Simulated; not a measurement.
Run report: C2H5ClGaN, nudged elastic band (part 2 of 2)

The same run, continued: C2H5ClGaN; RKS PBE0-D4/def2-SVP. It belongs to a series of runs on one base structure; here: band between the two ends.

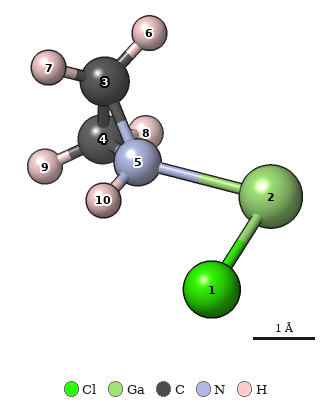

Figure 1. The starting structure (ball-and-stick view, seen at a tilt; atoms are numbered from 1 in the order of the input). Sticks mark near contacts.

### The last band as extended XYZ, continued
```
10
Properties=species:S:1:pos:R:3:forces:R:3 image=7 energy=-68518.17194
Cl   -2.7339    0.7364   -1.4920    0.0204  -0.0189   0.0261
Ga   -2.8818   -0.5165    0.3492   -0.0282  -0.0172   0.0244
C     0.7873    0.4938    0.7155   -0.0048   0.0026  -0.0020
C     0.9157   -0.7635   -0.0553   -0.0007   0.0050  -0.0055
N     0.7100    0.4997   -0.7280    0.0232   0.0089  -0.0081
H    -0.1256    0.6271    1.3147   -0.0116   0.0135  -0.0211
H     1.6702    0.9760    1.1503   -0.0028  -0.0097   0.0116
H     0.0914   -1.4881    0.0192   -0.0156   0.0114  -0.0221
H     1.8963   -1.2298   -0.2035   -0.0062  -0.0092   0.0127
H    -0.2463    0.6136   -1.0672    0.0263   0.0135  -0.0159
10
Properties=species:S:1:pos:R:3:forces:R:3 image=8 energy=-68518.20501
Cl   -2.5858    0.6578   -1.3552    0.0237  -0.0168   0.0238
Ga   -2.9203   -0.6202    0.4480   -0.0066  -0.0148   0.0210
C     0.7481    0.4968    0.7060   -0.0065   0.0027  -0.0022
C     0.8839   -0.7437   -0.0888   -0.0058   0.0036  -0.0048
N     0.8085    0.5461   -0.7375    0.0169   0.0055  -0.0049
H    -0.2110    0.6741    1.2146   -0.0111   0.0129  -0.0190
H     1.6095    0.9153    1.2389   -0.0069  -0.0083   0.0095
H     0.0191   -1.4225   -0.1269   -0.0144   0.0110  -0.0199
H     1.8481   -1.2603   -0.1558   -0.0103  -0.0078   0.0096
H    -0.1170    0.7054   -1.1402    0.0212   0.0120  -0.0131
10
Properties=species:S:1:pos:R:3:forces:R:3 image=9 energy=-68518.23093
Cl   -2.4623    0.5800   -1.2442    0.0125  -0.0101   0.0133
Ga   -2.8560   -0.6929    0.5555    0.0073  -0.0089   0.0143
C     0.7019    0.5046    0.6901   -0.0053   0.0025  -0.0010
C     0.8325   -0.7333   -0.1092   -0.0048   0.0009  -0.0032
N     0.9019    0.5655   -0.7407    0.0090   0.0019  -0.0011
H    -0.2877    0.7531    1.0998   -0.0071   0.0088  -0.0129
H     1.5348    0.8553    1.3098   -0.0072  -0.0059   0.0062
H    -0.0656   -1.3507   -0.2566   -0.0094   0.0083  -0.0138
H     1.7634   -1.3111   -0.0891   -0.0095  -0.0053   0.0063
H     0.0203    0.7784   -1.2124    0.0145   0.0077  -0.0081
10
Properties=species:S:1:pos:R:3:forces:R:3 image=10 energy=-68518.24141
Cl   -2.4024    0.5317   -1.1729   -0.0004   0.0009  -0.0033
Ga   -2.6901   -0.7666    0.6358   -0.0003  -0.0014   0.0039
C     0.6421    0.4997    0.6893    0.0104   0.0001  -0.0029
C     0.7790   -0.7217   -0.1351   -0.0004  -0.0064  -0.0002
N     0.9871    0.5875   -0.7129    0.0042   0.0035   0.0033
H    -0.3636    0.8162    0.9990   -0.0062  -0.0013   0.0016
H     1.4300    0.7718    1.4002   -0.0039   0.0030   0.0002
H    -0.1295   -1.2749   -0.4121   -0.0047  -0.0016   0.0018
H     1.6671   -1.3551   -0.0348    0.0010  -0.0007  -0.0019
H     0.1633    0.8602   -1.2536    0.0002   0.0038  -0.0026
```

The run was set up as follows.

### The input
```yaml
crystal:
  periodic: [false, false, false]
  atoms:
    - { symbol: Cl, position_ang: [-2.575636, 1.028166, -1.927709] }
    - { symbol: Ga, position_ang: [-2.509385, -0.267949, -0.039853] }
    - { symbol: C, position_ang: [0.711206, 0.385461, 0.861916] }
    - { symbol: C, position_ang: [0.857151, -0.83126, 0.038565] }
    - { symbol: "N", position_ang: [-0.220852, 0.110447, -0.220559] }
    - { symbol: H, position_ang: [0.285683, 0.308015, 1.867919] }
    - { symbol: H, position_ang: [1.423021, 1.204336, 0.722765] }
    - { symbol: H, position_ang: [0.540218, -1.798679, 0.441957] }
    - { symbol: H, position_ang: [1.672954, -0.87895, -0.688585] }
    - { symbol: H, position_ang: [-0.101259, 0.689213, -1.053516] }
basis:
  gaussian: { orbitals: def2-SVP }
hamiltonian:
  xc: pbe0
  dispersion: d4
neb:
  order_check: false
  images: 9
  f_tol: 0.05
  max_iterations: 28
  final_atoms:
    - { symbol: Cl, position_ang: [-2.4023879, 0.53165305, -1.17290168] }
    - { symbol: Ga, position_ang: [-2.69010456, -0.76657676, 0.63582449] }
    - { symbol: C, position_ang: [0.64207359, 0.49966347, 0.68929288] }
    - { symbol: C, position_ang: [0.77899883, -0.72166284, -0.13514642] }
    - { symbol: "N", position_ang: [0.98709961, 0.58750159, -0.7128509] }
    - { symbol: H, position_ang: [-0.3635628, 0.81615897, 0.9989765] }
    - { symbol: H, position_ang: [1.42998331, 0.77183838, 1.40015697] }
    - { symbol: H, position_ang: [-0.12945246, -1.27491223, -0.41206105] }
    - { symbol: H, position_ang: [1.66713811, -1.35509199, -0.03477966] }
    - { symbol: H, position_ang: [0.16331528, 0.86022835, -1.25361113] }
  initial_path:
    images:
      - { positions_ang: [[-2.575636, 1.028166, -1.927709], [-2.509385, -0.267949, -0.039853], [0.711206, 0.385461, 0.861916], [0.857151, -0.83126, 0.038565], [-0.220852, 0.110447, -0.220559], [0.285683, 0.308015, 1.867919], [1.423021, 1.204336, 0.722765], [0.540218, -1.798679, 0.441957], [1.672954, -0.87895, -0.688585], [-0.101259, 0.689213, -1.053516]] }
      - { positions_ang: [[-2.58066309, 1.00894829, -1.72955198], [-2.38124385, -0.22856324, 0.07329092], [0.68461577, 0.35050289, 0.93617042], [0.83802673, -0.77111937, 0.01567851], [-0.16119644, 0.13522282, -0.4078423], [0.13907281, 0.33216627, 1.79777169], [1.37883779, 1.1965148, 0.81615655], [0.46907966, -1.73661497, 0.35770232], [1.68897906, -0.85243769, -0.60649115], [0.00759255, 0.51418021, -1.24998498]] }
      - { positions_ang: [[-2.58569018, 0.98973057, -1.53139495], [-2.25310269, -0.18917748, 0.18643483], [0.65802554, 0.31554478, 1.01042485], [0.81890246, -0.71097875, -0.00720798], [-0.10154088, 0.15999864, -0.5951256], [-0.00753737, 0.35631754, 1.72762438], [1.33465457, 1.1886936, 0.90954811], [0.39794132, -1.67455093, 0.27344763], [1.70500412, -0.82592539, -0.5243973], [0.1164441, 0.33914741, -1.44645397]] }
      - { positions_ang: [[-2.59071727, 0.97051286, -1.33323793], [-2.12496154, -0.14979172, 0.29957875], [0.63143531, 0.28058667, 1.08467927], [0.7997782, -0.65083812, -0.03009447], [-0.04188531, 0.18477446, -0.7824089], [-0.15414756, 0.38046882, 1.65747707], [1.29047136, 1.1808724, 1.00293966], [0.32680298, -1.6124869, 0.18919295], [1.72102918, -0.79941308, -0.44230345], [0.22529565, 0.16411462, -1.64292295]] }
      - { positions_ang: [[-2.59574436, 0.95129514, -1.1350809], [-1.99682038, -0.11040596, 0.41272266], [0.60484508, 0.24562856, 1.15893369], [0.78065393, -0.59069749, -0.05298095], [0.01777025, 0.20955029, -0.9696922], [-0.30075774, 0.40462009, 1.58732976], [1.24628815, 1.1730512, 1.09633122], [0.25566464, -1.55042286, 0.10493827], [1.73705423, -0.77290078, -0.36020961], [0.3341472, -0.01091817, -1.83939194]] }
      - { positions_ang: [[-2.60077145, 0.93207743, -0.93692388], [-1.86867923, -0.0710202, 0.52586658], [0.57825484, 0.21067044, 1.23318811], [0.76152966, -0.53055687, -0.07586744], [0.07742581, 0.23432611, -1.1569755], [-0.44736793, 0.42877136, 1.51718245], [1.20210494, 1.16522999, 1.18972277], [0.18452631, -1.48835883, 0.02068359], [1.75307929, -0.74638847, -0.27811576], [0.44299875, -0.18595096, -2.03586092]] }
      - { positions_ang: [[-2.56109474, 0.85199255, -0.98411944], [-2.03296429, -0.21013151, 0.54785816], [0.59101859, 0.26846905, 1.12440907], [0.76502349, -0.56877806, -0.08772324], [0.25936057, 0.3049612, -1.06815058], [-0.4306069, 0.50624888, 1.41354126], [1.24768061, 1.08655167, 1.23180961], [0.12173055, -1.44566951, -0.06586534], [1.73589106, -0.86812918, -0.22944854], [0.38706206, 0.0232849, -1.87941096]] }
      - { positions_ang: [[-2.52141803, 0.77190768, -1.031315], [-2.19724936, -0.34924282, 0.56984975], [0.60378234, 0.32626766, 1.01563002], [0.76851733, -0.60699925, -0.09957903], [0.44129533, 0.3755963, -0.97932566], [-0.41384588, 0.5837264, 1.30990007], [1.29325629, 1.00787335, 1.27389645], [0.0589348, -1.40298019, -0.15241427], [1.71870282, -0.98986988, -0.18078132], [0.33112536, 0.23252076, -1.72296101]] }
      - { positions_ang: [[-2.48174132, 0.6918228, -1.07851056], [-2.36153443, -0.48835413, 0.59184133], [0.61654609, 0.38406626, 0.90685097], [0.77201116, -0.64522045, -0.11143483], [0.62323009, 0.44623139, -0.89050074], [-0.39708485, 0.66120393, 1.20625888], [1.33883196, 0.92919503, 1.31598329], [-0.00386096, -1.36029087, -0.2389632], [1.70151458, -1.11161058, -0.1321141], [0.27518867, 0.44175662, -1.56651105]] }
      - { positions_ang: [[-2.44206461, 0.61173793, -1.12570612], [-2.52581949, -0.62746544, 0.61383291], [0.62930984, 0.44186487, 0.79807193], [0.77550499, -0.68344164, -0.12329063], [0.80516485, 0.51686649, -0.80167582], [-0.38032383, 0.73868145, 1.10261769], [1.38440764, 0.8505167, 1.35807013], [-0.06665671, -1.31760155, -0.32551213], [1.68432634, -1.23335129, -0.08344688], [0.21925198, 0.65099249, -1.41006109]] }
      - { positions_ang: [[-2.4023879, 0.53165305, -1.17290168], [-2.69010456, -0.76657676, 0.63582449], [0.64207359, 0.49966347, 0.68929288], [0.77899883, -0.72166284, -0.13514642], [0.98709961, 0.58750159, -0.7128509], [-0.3635628, 0.81615897, 0.9989765], [1.42998331, 0.77183838, 1.40015697], [-0.12945246, -1.27491223, -0.41206105], [1.66713811, -1.35509199, -0.03477966], [0.16331528, 0.86022835, -1.25361113]] }
```

Launch command:
```bash
dft run input.yaml --threads 2 --pin off --max-ram 3072MiB --backend cpu --events-out ev --progress --plain --runs-dir out
```

### Results in brief

| quantity | value |
| --- | --- |
| outcome | converged |
| highest image above the start | 0.926 eV |
| highest image above the end | 0.401 eV |
| hardware | 2 threads of Intel Xeon @ 2.50GHz (Skylake/Cascade Lake), 189 GiB of memory available, shared host |
| wall time | 27 min (CPU time 51 min) |
| peak memory | 0.32 GiB |

Whether the highest image is a saddle point, and of what order, was not checked.
